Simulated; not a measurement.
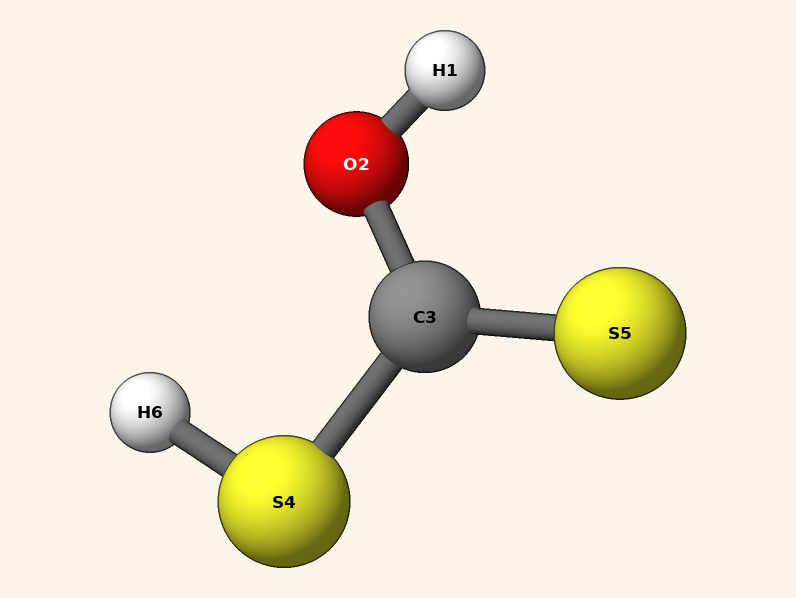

The questions are on Mulliken charges. The geometry was computed by an optimisation with PBE0-D4/def2-TZVP. Level of theory: RKS PBE0-D4/def2-TZVP.

List the Mulliken charges.

```
atom  value (e)
  H1       0.33
  O2      −0.33
  C3       0.18
  S4      −0.08
  S5      −0.28
  H6       0.17
```

Mulliken values depend strongly on the basis set and can even reverse the polarity of a bond.

The PBE0-D4/def2-TZVP vibrational analysis behind this (6 atoms in its input) took 39 s (wall time) on 4 threads (processor not recorded). The program was a development build.
